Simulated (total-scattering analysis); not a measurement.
# Simulated diffraction from amorphous Ni₃₁Al₆₉

500 atoms of amorphous Ni₃₁Al₆₉ at 300 K were simulated by classical molecular dynamics, EAM Ni-Al-H potential (Angelo, Moody and Baskes, Modell. Simul. Mater. Sci. Eng. 3, 289 (1995)). The density is 4.18 g/cm³. All curves are averages over 8.0 ps. How it was made: 500 atoms placed at random at 3.62 g/cm³, melted at 2330 K for 8 ps, cooled at 100 K/ps. So fast a quench leaves no time for crystals.

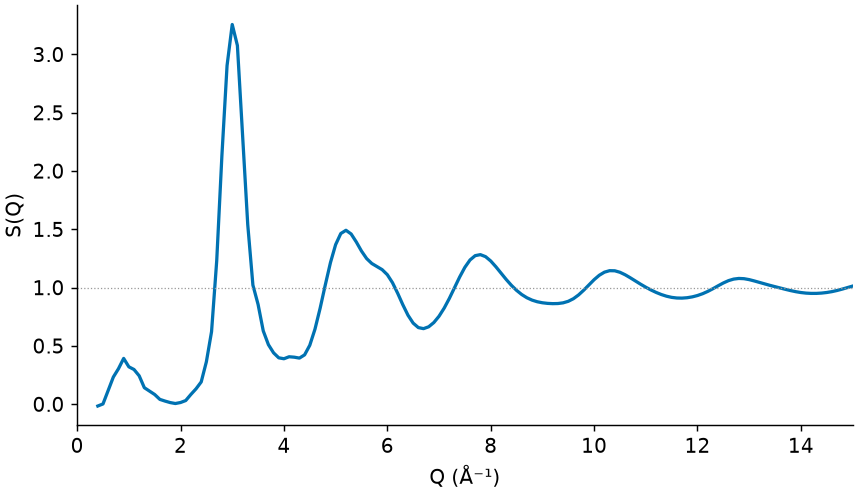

S(Q) has its highest peak at Q = 3.02 Å⁻¹, where it reaches about 3.3. The neutron curve nearly falls on the X-ray one that is drawn, although some pairs have other weights for each. The nearest neighbours lie 2.58 Å apart. Further peaks follow at 5.2 and 7.8 Å⁻¹, lower and lower as S(Q) settles to 1.

Cost of the run (LAMMPS, dynamics of 21732 steps in all, Al69Ni31, 500 atoms): 12 s of wall time on 1 thread of Arm Neoverse V2, shared host.
